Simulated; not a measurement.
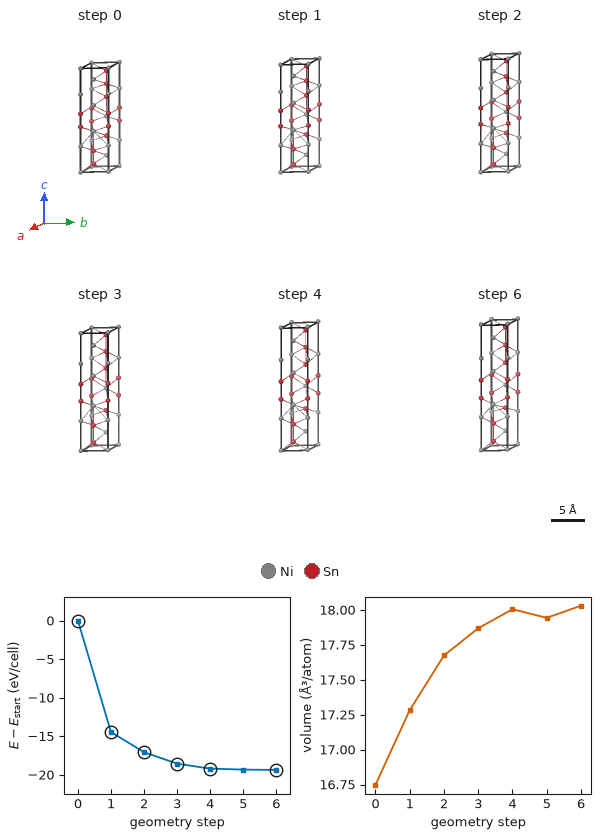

Frames of a relaxation of crystalline NiSn (a generated structure, set up in P-3m1), marked on the history of the run. The picture is a ball-and-stick view of the cell of the calculation, seen slightly off an axis.

Case: stacking ABACBCAC.

Method: DFT PBE, scalar-relativistic, plane waves, PAW. Set-up: plane-wave cutoff 420 eV; k-point mesh 12 × 12 × 2; occupations gaussian; smearing width 0.1 eV; no spin polarisation; cell and atoms relaxed; force threshold 0.01 eV/Å; at most 45 steps.

Describe the path.

Answer. The run was cut off at its time limit before the relaxation converged, so the last structure is only a point on the way. After 6 geometry steps the energy has fallen by 19.374 eV per cell of the calculation. The largest force component goes from 19 to 0.13 eV/Å. The pressure goes from 29.22 to 0.33 GPa. The largest moves relative to the cell, 0.40 Å, are those of Ni atoms. Largest moves by element: Ni 0.40 Å, Sn 0.33 Å. The drawn cell changes as follows: a = b 4.341 → 4.095 Å (−5.7 %), c 16.416 → 19.861 Å (+21.0 %); the volume changes by +7.7 %. Some distances before and after: Sn–Sn 2.052 → 2.840 Å, Sn–Sn 2.052 → 2.799 Å, Ni–Sn 3.078 → 3.480 Å, Ni–Ni 3.239 → 2.903 Å. Bond angles that change, for instance: Sn–Ni–Sn 106.5° → 94.0°, Sn–Ni–Sn 106.5° → 94.7°, Sn–Ni–Sn 106.5° → 98.0°. The space group stays P-3m1 (No. 164). The run took 14 min on 2 threads of Intel(R) Xeon(R) Processor @ 2.50GHz (Skylake/Cascade Lake), on a shared host, peak memory 1.5 GiB. From step 0 to 1: Sn atoms move most (0.20 Å), volume +3.2 %, energy −14.454 eV per cell of the calculation. From step 1 to 2: Sn atoms move most (0.05 Å), volume +2.3 %, energy −2.617 eV per cell of the calculation. From step 2 to 3: Ni atoms move most (0.08 Å), volume +1.1 %, energy −1.487 eV per cell of the calculation. From step 3 to 4: Ni atoms move most (0.17 Å), volume +0.8 %, energy −0.646 eV per cell of the calculation. From step 4 to 6: Ni atoms move most (0.09 Å), volume +0.1 %, energy −0.171 eV per cell of the calculation.
